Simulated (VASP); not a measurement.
**BN: geometry relaxation**

The run: geometry relaxation of BN (2 atoms in the cell). Method and program: DFT, plane waves, PAW, settings varied from a LDA run (VASP 6.6.1).

The structure was built on a prototype by a generator. The geometry comes from this level: PBE.

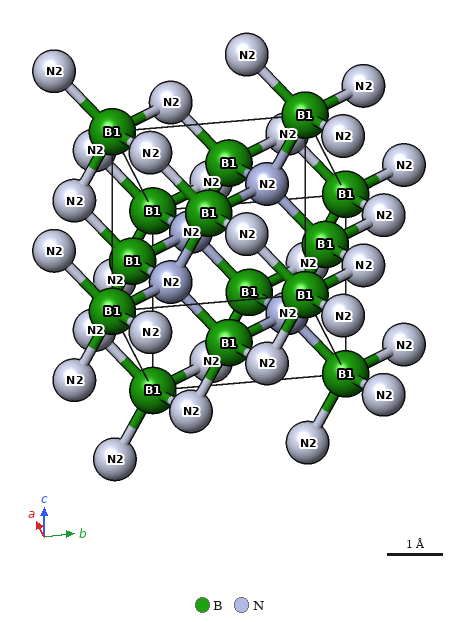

*The starting structure (ball-and-stick view of the cell 4 times as large as that of the calculation, set on its symmetry axes, seen at an oblique angle; neighbours outside the cell are drawn fainter; atoms are numbered from 1 in the order of the input).*

Near neighbours in the crystal (not all of them lie inside the picture): B has 4 N at 1.57 Å; N has 4 B at 1.57 Å.

**INCAR**
```
ENCUT = 600.000000
SIGMA = 0.020000
EDIFF = 1.00e-07
GGA = CA
PREC = Accurate
IBRION = 2
ISIF = 3
ISMEAR = -1
NBANDS = 11
NSW = 40
LASPH = .TRUE.
LCHARG = .FALSE.
LWAVE = .FALSE.
LREAL = .FALSE.
EDIFFG = 0.001
NELM = 96
```

**KPOINTS**
```
KPOINTS created by Atomic Simulation Environment
0
Gamma
10 10 10
0 0 0
```

**POSCAR**
```
B  N
 1.0000000000000000
    -0.0000000000000000    1.8122639363159465    1.8122639363159465
     1.8122639363159465    0.0000000000000000    1.8122639363159465
     1.8122639363159465    1.8122639363159465    0.0000000000000000
 B   N
   1   1
Cartesian
  0.0000000000000000 -0.0000000000000000 -0.0000000000000000
  0.9061319681579733  0.9061319681579733  0.9061319681579733
```

Machine: 1 CPU thread, shared host.

Command:
```bash
mpirun -np 1 vasp_std
```

**OSZICAR**
```
N       E                     dE             d eps       ncg     rms          rms(c)
DAV:   1     0.895835583689E+01    0.89584E+01   -0.53922E+03  1050   0.802E+02
DAV:   2    -0.200396807005E+02   -0.28998E+02   -0.28168E+02  1273   0.157E+02
DAV:   3    -0.205155408507E+02   -0.47586E+00   -0.47496E+00  1237   0.169E+01
DAV:   4    -0.205160945210E+02   -0.55367E-03   -0.55366E-03  1103   0.708E-01
DAV:   5    -0.205160950612E+02   -0.54025E-06   -0.54020E-06  1193   0.212E-02    0.645E+00
DAV:   6    -0.195371158970E+02    0.97898E+00   -0.32634E+00  1034   0.102E+01    0.304E+00
DAV:   7    -0.194318756017E+02    0.10524E+00   -0.80851E-02  1169   0.239E+00    0.175E+00
DAV:   8    -0.194004633563E+02    0.31412E-01   -0.43855E-02  1148   0.142E+00    0.172E-01
DAV:   9    -0.194003099479E+02    0.15341E-03   -0.94663E-04  1139   0.264E-01    0.808E-02
DAV:  10    -0.194002931706E+02    0.16777E-04   -0.48959E-05  1151   0.639E-02    0.142E-02
DAV:  11    -0.194002936660E+02   -0.49544E-06   -0.12900E-06  1136   0.812E-03    0.642E-03
DAV:  12    -0.194002936229E+02    0.43115E-07   -0.39117E-07   918   0.362E-03
   1 F= -.19400294E+02 E0= -.19400294E+02  d E =-.194003E+02
       N       E                     dE             d eps       ncg     rms          rms(c)
DAV:   1    -0.194848730365E+02   -0.84579E-01   -0.25624E+00  1094   0.138E+01    0.211E+00
DAV:   2    -0.194038949764E+02    0.80978E-01   -0.30712E-01  1088   0.343E+00    0.583E-01
DAV:   3    -0.193992097440E+02    0.46852E-02   -0.94369E-03  1127   0.830E-01    0.230E-01
DAV:   4    -0.193977674099E+02    0.14423E-02   -0.13509E-03  1130   0.262E-01    0.738E-02
DAV:   5    -0.193977336680E+02    0.33742E-04   -0.60430E-05  1166   0.558E-02    0.428E-02
DAV:   6    -0.193977314422E+02    0.22259E-05   -0.28011E-06  1127   0.141E-02    0.242E-03
DAV:   7    -0.193977313660E+02    0.76145E-07   -0.11308E-07   664   0.228E-03
   2 F= -.19397731E+02 E0= -.19397731E+02  d E =0.256226E-02
       N       E                     dE             d eps       ncg     rms          rms(c)
DAV:   1    -0.194405755069E+02   -0.42844E-01   -0.66070E-01  1097   0.688E+00    0.108E+00
DAV:   2    -0.194190890717E+02    0.21486E-01   -0.86841E-02  1088   0.179E+00    0.286E-01
DAV:   3    -0.194179499844E+02    0.11391E-02   -0.21856E-03  1121   0.410E-01    0.114E-01
DAV:   4    -0.194175618966E+02    0.38809E-03   -0.36770E-04  1142   0.134E-01    0.347E-02
DAV:   5    -0.194175536484E+02    0.82482E-05   -0.15485E-05  1139   0.278E-02    0.207E-02
DAV:   6    -0.194175529832E+02    0.66520E-06   -0.72349E-07  1127   0.721E-03    0.969E-04
DAV:   7    -0.194175529541E+02    0.29071E-07   -0.32950E-08   538   0.120E-03
   3 F= -.19417553E+02 E0= -.19417553E+02  d E =-.172593E-01
```

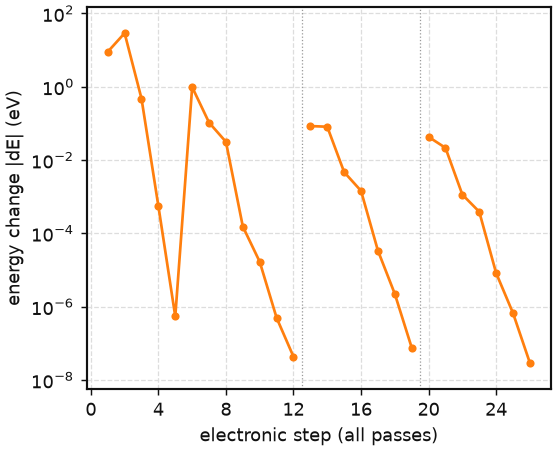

*Convergence of the self-consistent field: energy change |dE| against the electronic step. Each stretch between dotted lines is the SCF of one geometry step of a relaxation.*

The 3 ionic steps take 7 to 12 electronic steps each. The density is held fixed in the first few steps, and dE rises again when its update begins.

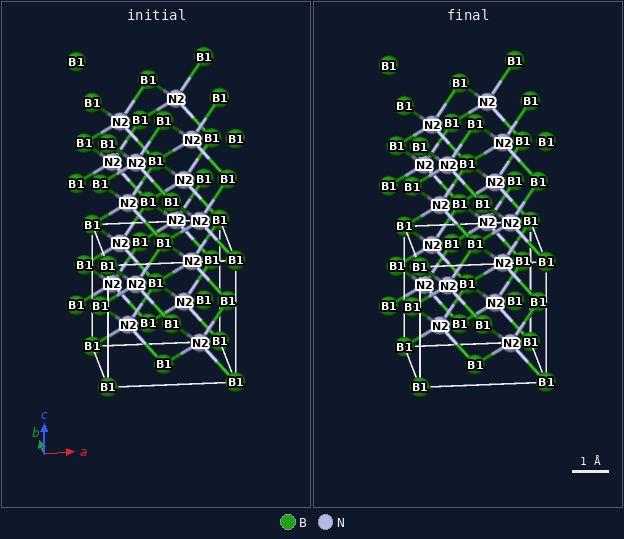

*Before (left) and after (right) the relaxation, at one scale (ball-and-stick view of the cell 4 times as large as that of the calculation, set on its symmetry axes, repeated 1 × 2 × 2, seen at an oblique angle).*

The atoms keep their places relative to the cell (all moves are under 0.005 Å). Cell: a = b = c 3.625 → 3.583 Å (−1.2 %). Volume −3.4 %. Among the contacts that change: B1–N2 1.569 → 1.551 Å. The space group stays F-43m (No. 216). (Atoms are counted from 1 in the order of the input.)

**Parts of OUTCAR**
```
k-points           NKPTS =     47   k-points in BZ     NKDIM =     47   number of bands    NBANDS=     11

   NELECT =       8.0000    total number of electrons

   dimension x,y,z NGX =    20 NGY =   20 NGZ =   20
   dimension x,y,z NGXF=    40 NGYF=   40 NGZF=   40

  energy-cutoff  :      600.00
  volume of cell :       11.50
      direct lattice vectors                 reciprocal lattice vectors
    -0.000000000  1.791419503  1.791419503    -0.279108271  0.279108271  0.279108271
     1.791419503  0.000000000  1.791419503     0.279108271 -0.279108271  0.279108271
     1.791419503  1.791419503 -0.000000000     0.279108271  0.279108271 -0.279108271

 k-points in reciprocal lattice and weights: KPOINTS created by Atomic Simulation Env
   0.00000000  0.00000000  0.00000000       0.001
   0.10000000  0.00000000  0.00000000       0.008
   0.20000000  0.00000000  0.00000000       0.008
   0.30000000  0.00000000  0.00000000       0.008
   0.40000000  0.00000000  0.00000000       0.008
   0.50000000  0.00000000  0.00000000       0.004
   0.10000000  0.10000000  0.00000000       0.006
   0.20000000  0.10000000  0.00000000       0.024
   0.30000000  0.10000000  0.00000000       0.024
   0.40000000  0.10000000  0.00000000       0.024
   0.50000000  0.10000000  0.00000000       0.024
  -0.40000000  0.10000000  0.00000000       0.024
  -0.30000000  0.10000000  0.00000000       0.024
  -0.20000000  0.10000000  0.00000000       0.024
  -0.10000000  0.10000000  0.00000000       0.012
   0.20000000  0.20000000  0.00000000       0.006
   0.30000000  0.20000000  0.00000000       0.024
   0.40000000  0.20000000  0.00000000       0.024
   0.50000000  0.20000000  0.00000000       0.024
  -0.40000000  0.20000000  0.00000000       0.024
  -0.30000000  0.20000000  0.00000000       0.024
  -0.20000000  0.20000000  0.00000000       0.012
   0.30000000  0.30000000  0.00000000       0.006
   0.40000000  0.30000000  0.00000000       0.024
   0.50000000  0.30000000  0.00000000       0.024
  -0.40000000  0.30000000  0.00000000       0.024
  -0.30000000  0.30000000  0.00000000       0.012
   0.40000000  0.40000000  0.00000000       0.006
   0.50000000  0.40000000  0.00000000       0.024
  -0.40000000  0.40000000  0.00000000       0.012
   0.50000000  0.50000000  0.00000000       0.003
   0.30000000  0.20000000  0.10000000       0.024
   0.40000000  0.20000000  0.10000000       0.048
   0.50000000  0.20000000  0.10000000       0.048
  -0.40000000  0.20000000  0.10000000       0.024
   0.40000000  0.30000000  0.10000000       0.024
   0.50000000  0.30000000  0.10000000       0.048
  -0.40000000  0.30000000  0.10000000       0.048
  -0.30000000  0.30000000  0.10000000       0.048
  -0.20000000  0.30000000  0.10000000       0.024
   0.50000000  0.40000000  0.10000000       0.024
  -0.40000000  0.40000000  0.10000000       0.048
  -0.30000000  0.40000000  0.10000000       0.024
  -0.40000000  0.50000000  0.10000000       0.012
  -0.40000000  0.40000000  0.20000000       0.024
  -0.30000000  0.40000000  0.20000000       0.024
  -0.30000000  0.50000000  0.20000000       0.012

 E-fermi :   8.1271

 k-point     1 :       0.0000    0.0000    0.0000
  band No.  band energies     occupation
      1     -12.6487      2.00000
      2       7.7270      2.00000
      3       7.7270      2.00000
      4       7.7270      2.00000
      5      16.5369      0.00000
      6      16.5369      0.00000
      7      16.5369      0.00000
      8      18.6062      0.00000
      9      32.7267      0.00000
     10      35.8458      0.00000
     11      35.8458      0.00000

 k-point     2 :       0.1000    0.0000    0.0000
  band No.  band energies     occupation
      1     -12.3995      2.00000
      2       6.4437      2.00000
      3       7.4636      2.00000
      4       7.4636      2.00000
      5      16.8904      0.00000
      6      16.9329      0.00000
      7      16.9329      0.00000
      8      19.3301      0.00000
      9      32.2813      0.00000
     10      33.0579      0.00000
     11      33.0579      0.00000

 k-point     3 :       0.2000    0.0000    0.0000
  band No.  band energies     occupation
      1     -11.6648      2.00000
      2       3.6876      2.00000
      3       6.8735      2.00000
      4       6.8735      2.00000
      5      17.4001      0.00000
      6      17.7468      0.00000
      7      17.7468      0.00000
      8      20.8636      0.00000
      9      31.4525      0.00000
     10      31.5494      0.00000
     11      31.5494      0.00000

 k-point     4 :       0.3000    0.0000    0.0000
  band No.  band energies     occupation
      1     -10.4972      2.00000
      2       0.6699      2.00000
      3       6.2790      2.00000
      4       6.2790      2.00000
      5      17.8548      0.00000
      6      18.3160      0.00000
      7      18.3160      0.00000
      8      22.1192      0.00000
      9      31.0047      0.00000
     10      31.8123      0.00000
     11      31.8123      0.00000

 k-point     5 :       0.4000    0.0000    0.0000
  band No.  band energies     occupation
      1      -9.0855      2.00000
      2      -1.9634      2.00000
      3       5.8709      2.00000
      4       5.8709      2.00000
      5      18.1767      0.00000
      6      18.4511      0.00000
      7      18.4511      0.00000
      8      22.8031      0.00000
      9      31.0571      0.00000
     10      33.5153      0.00000
     11      33.5153      0.00000

 [... the levels of 41 k-points are left out ...]

 k-point    47 :      -0.3000    0.5000    0.2000
  band No.  band energies     occupation
      1      -6.5065      2.00000
      2      -0.2843      2.00000
      3       0.9477      2.00000
      4       1.1116      2.00000
      5      16.4597      0.00000
      6      20.8466      0.00000
      7      22.0792      0.00000
      8      23.9724      0.00000
      9      27.2529      0.00000
     10      33.6114      0.00000
     11      37.6908      0.00000

  Total       -0.0068354     -0.0068354     -0.0068354     -0.0000000     -0.0000000     -0.0000000
  in kB       -0.9524713     -0.9524713     -0.9524713     -0.0000000     -0.0000000     -0.0000000
  external PRESSURE =      -0.9524713 kB  Pullay stress =       0.0000000 kB

 POSITION                                       TOTAL-FORCE (eV/Angst)
 -----------------------------------------------------------------------------------
      0.00000      0.00000      0.00000        -0.000000     -0.000000     -0.000000
      0.89571      0.89571      0.89571         0.000000      0.000000      0.000000
 -----------------------------------------------------------------------------------
    total drift:                               -0.000000     -0.000000     -0.000000

  FREE ENERGIE OF THE ION-ELECTRON SYSTEM (eV)
  ---------------------------------------------------
  free  energy   TOTEN  =       -19.4175529541 eV

  energy  without entropy=      -19.4175529541  energy(sigma->0) =      -19.41755295
```

**CONTCAR**
```
B  N
   1.00000000000000
    -0.0000000000000000    1.7914195027857265    1.7914195027857265
     1.7914195027857265    0.0000000000000000    1.7914195027857265
     1.7914195027857265    1.7914195027857265   -0.0000000000000000
  B               N
     1     1
Direct
     0.0000000000000000    0.0000000000000000    0.0000000000000000
     0.2500000000000000    0.2500000000000000    0.2500000000000000

  0.00000000E+00  0.00000000E+00  0.00000000E+00
  0.00000000E+00  0.00000000E+00  0.00000000E+00
```

**Results in brief**

| quantity | value |
| --- | --- |
| outcome | converged |
| space group (tolerance 0.01 Å) | F-43m (216) |
| electrons treated | 8 |
| free energy | −19.4176 eV |
| Fermi energy | 8.127 eV |
| pressure | −0.10 GPa |
| final volume | 11.50 Å³ |
| largest force (length of the vector) at the end | under 0.001 eV/Å |
| final cell | a = 2.533 Å, b = 2.533 Å, c = 2.533 Å, α = 60.00°, β = 60.00°, γ = 60.00° |
| wall time | 14 s |
| peak memory | 0.12 GiB |

**Remarks**

Settings chosen away from the usual ones: EDIFFG = 0.001; NELM = 96.

Hardware used: one MPI rank of Intel Xeon Platinum 8488C. The machine was shared with other jobs.
